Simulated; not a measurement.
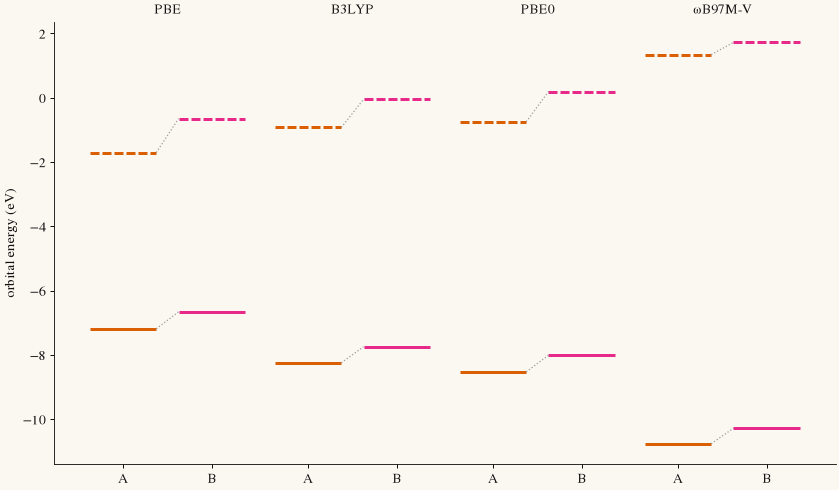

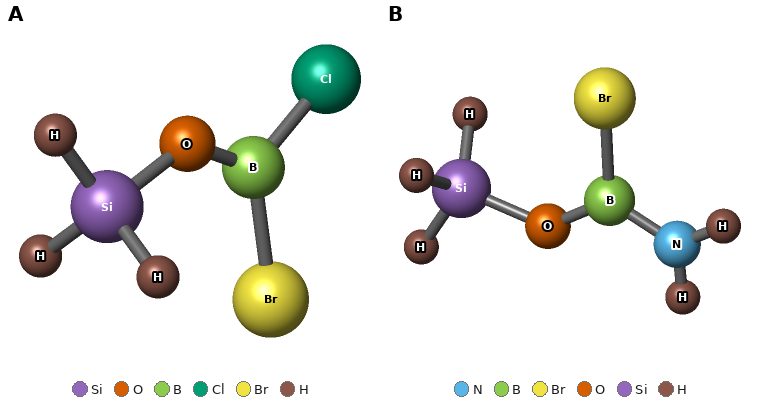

One change: A, BSiH₃OBrCl (SMILES [SiH3]OB(Cl)Br), becomes B, BSiNH₅OBr (SMILES NB(Br)O[SiH3]). Cl on B is replaced by NH₂. HOMO (solid) and LUMO (dashed) computed in def2-TZVPP at PBE0-D4/def2-TZVP geometries, both minima by their frequencies, gas phase. Empty levels above zero depend strongly on the basis.

What does the change do to HOMO and LUMO?

PBE: the HOMO rises by 0.53 eV, the LUMO rises by 1.05 eV, and the separation goes from 5.48 to 6.01 eV. B3LYP: the HOMO rises by 0.50 eV, the LUMO rises by 0.88 eV, and the separation goes from 7.32 to 7.70 eV. PBE0: the HOMO rises by 0.52 eV, the LUMO rises by 0.94 eV, and the separation goes from 7.78 to 8.20 eV. ωB97M-V: the HOMO rises by 0.48 eV, the LUMO rises by 0.38 eV, and the separation goes from 12.10 to 12.00 eV.

Do the functionals agree on the effect?

They agree on the direction for both levels; the HOMO shift lies between 0.48 and 0.53 eV and the LUMO shift between 0.38 and 1.05 eV, while the separations themselves differ by up to 6.6 eV between functionals.

Known limits of this run: one conformer of each flexible molecule.
